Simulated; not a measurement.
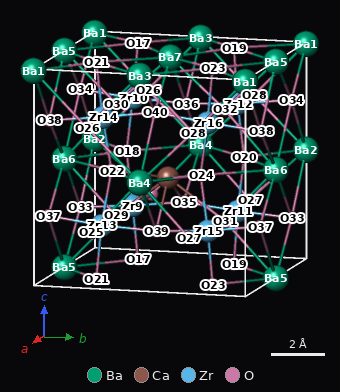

Starting structure of a defect cell of composition Ba$_{7}$CaZr$_{8}$O$_{24}$. A ball-and-stick model of the cell of the calculation, seen slightly off an axis.

The calculation used DFT, HSE06, PAW, plane waves.

Input
```yaml
crystal:
  lattice:
    - [8.361961, 0.000000, 0.000000]
    - [0.000000, 8.361961, 0.000000]
    - [0.000000, 0.000000, 8.361961]
  atoms:
    - { symbol: Ba, position: [0.003344, 0.999508, 0.992029] }
    - { symbol: Ba, position: [0.008621, 0.000197, 0.504573] }
    - { symbol: Ba, position: [0.997890, 0.499595, 0.994628] }
    - { symbol: Ba, position: [0.002749, 0.500490, 0.501664] }
    - { symbol: Ba, position: [0.497866, 0.999226, 0.996385] }
    - { symbol: Ba, position: [0.501010, 0.999901, 0.497963] }
    - { symbol: Ba, position: [0.496537, 0.499877, 0.991088] }
    - { symbol: Ca, position: [0.528835, 0.498227, 0.440973] }
    - { symbol: Zr, position: [0.252531, 0.250997, 0.250894] }
    - { symbol: Zr, position: [0.252061, 0.251633, 0.747391] }
    - { symbol: Zr, position: [0.252431, 0.748489, 0.251106] }
    - { symbol: Zr, position: [0.251895, 0.748012, 0.747523] }
    - { symbol: Zr, position: [0.752985, 0.247956, 0.246958] }
    - { symbol: Zr, position: [0.747157, 0.252001, 0.745502] }
    - { symbol: Zr, position: [0.752514, 0.751156, 0.247224] }
    - { symbol: Zr, position: [0.746939, 0.747513, 0.745614] }
    - { symbol: O, position: [0.242449, 0.273693, 0.002304] }
    - { symbol: O, position: [0.253395, 0.223204, 0.501098] }
    - { symbol: O, position: [0.242790, 0.727171, 0.002391] }
    - { symbol: O, position: [0.252211, 0.777628, 0.501405] }
    - { symbol: O, position: [0.757151, 0.225468, 0.000406] }
    - { symbol: O, position: [0.730921, 0.289314, 0.498799] }
    - { symbol: O, position: [0.756622, 0.775198, 0.000356] }
    - { symbol: O, position: [0.731670, 0.710912, 0.498550] }
    - { symbol: O, position: [0.000739, 0.268769, 0.259916] }
    - { symbol: O, position: [0.998113, 0.248979, 0.741663] }
    - { symbol: O, position: [0.000590, 0.731716, 0.258665] }
    - { symbol: O, position: [0.998062, 0.751285, 0.742566] }
    - { symbol: O, position: [0.501734, 0.242282, 0.248826] }
    - { symbol: O, position: [0.499182, 0.243884, 0.764703] }
    - { symbol: O, position: [0.501476, 0.759125, 0.248918] }
    - { symbol: O, position: [0.499091, 0.756592, 0.764118] }
    - { symbol: O, position: [0.241345, 0.000147, 0.229586] }
    - { symbol: O, position: [0.246510, 0.000215, 0.774544] }
    - { symbol: O, position: [0.280193, 0.500203, 0.284510] }
    - { symbol: O, position: [0.245709, 0.500082, 0.733533] }
    - { symbol: O, position: [0.762865, 0.000118, 0.280566] }
    - { symbol: O, position: [0.749930, 0.000140, 0.719117] }
    - { symbol: O, position: [0.727993, 0.499969, 0.229000] }
    - { symbol: O, position: [0.752834, 0.500113, 0.781446] }
  symmetry: { detect: false }
kpoints:
  mp_grid: { grid: [1, 1, 1], shift: [0.25, 0.25, 0.25] }
hamiltonian:
  xc: hse06
scf:
  occupations: { method: fermi_dirac, width: 0.01 }
relax:
  f_tol: 0.03
  max_steps: 80
  escape_saddle: false
  adjacent_minimum: "off"
output:
  forces: true
  eigenvalues: true
  populations: true
  eigenstates: { kpoints: [[0.25, 0.25, 0.25]], e_range: [-6.0, 6.0], localisation: true }
```

Command:
```bash
dft run in.yaml --threads 8 --pin off --max-ram 118750MiB --runs-dir r --events-out ev --progress --plain --backend cuda --devices 0, --max-vram 170GiB
```

Question: Predict the outcome.

Answer: Over 2 geometry steps the energy falls by 20.0 meV per cell of the calculation. Largest force component: 0.078 eV/Å at the start, 0.025 eV/Å at the end. The atom that moves furthest is Ca8 (0.046 Å roughly along [−1 1 3]). Largest moves by element: Ca 0.046 Å, O 0.046 Å, Ba 0.019 Å, Zr 0.012 Å. The cell doesn't change. Some distances before and after: Ca8–O35 2.457 → 2.511 Å, Ba3–O35 3.384 → 3.335 Å, Ba6–O34 3.143 → 3.095 Å, Ba1–O34 2.728 → 2.774 Å. Bond angles that change, for instance: Zr9–O35–Zr11 160.2° → 162.6°, Zr13–O37–Zr15 164.0° → 166.4°, Zr14–O40–Zr16 163.3° → 165.7°.

History of the run:

```
step  E − E(0), meV/atom  largest force component, eV/Å
   0                0.00                         0.0782
   1               -0.25                         0.0474
   2               -0.50                         0.0248
```

Final geometry:

```
CELL_PARAMETERS angstrom
8.36196 0.00000 0.00000
0.00000 8.36196 0.00000
0.00000 0.00000 8.36196
ATOMIC_POSITIONS crystal
Ba 0.00308 0.00015 0.99350
Ba 0.00766 0.99992 0.50404
Ba 0.99808 0.49944 0.99520
Ba 0.00257 0.50057 0.50161
Ba 0.49792 0.99967 0.99706
Ba 0.50019 0.00008 0.49886
Ba 0.49749 0.50015 0.99313
Ca 0.52752 0.49941 0.44624
Zr 0.25229 0.25119 0.25130
Zr 0.25204 0.25205 0.74762
Zr 0.25230 0.74857 0.25134
Zr 0.25189 0.74795 0.74774
Zr 0.75209 0.24865 0.24780
Zr 0.74709 0.25210 0.74604
Zr 0.75214 0.75122 0.24781
Zr 0.74701 0.74770 0.74614
O 0.24417 0.26944 0.00191
O 0.25284 0.22779 0.50086
O 0.24412 0.73105 0.00192
O 0.25220 0.77251 0.50098
O 0.75558 0.22947 0.00030
O 0.73241 0.28520 0.49872
O 0.75539 0.77095 0.00028
O 0.73294 0.71499 0.49857
O 0.00067 0.26611 0.25793
O 0.99835 0.24845 0.74233
O 0.00055 0.73390 0.25721
O 0.99833 0.75159 0.74287
O 0.50153 0.24358 0.24922
O 0.49927 0.24592 0.76165
O 0.50142 0.75664 0.24968
O 0.49924 0.75428 0.76119
O 0.24304 0.00002 0.23319
O 0.24806 0.00011 0.76979
O 0.27756 0.50007 0.27974
O 0.24570 0.50003 0.73586
O 0.76108 0.00001 0.27609
O 0.74938 0.00005 0.72302
O 0.73023 0.49991 0.23325
O 0.75349 0.50007 0.77654
```

Limits of the set-up: the periodic images lie only 8.4 Å apart, so the values are limited by the cell's size.

Cost: the HSE06 relaxation behind this (40 atoms in its input) needed 13 s of wall time on one NVIDIA GB200 GPU, with 8 threads of Arm Neoverse V2. The host was shared with other jobs. The program was a development build.
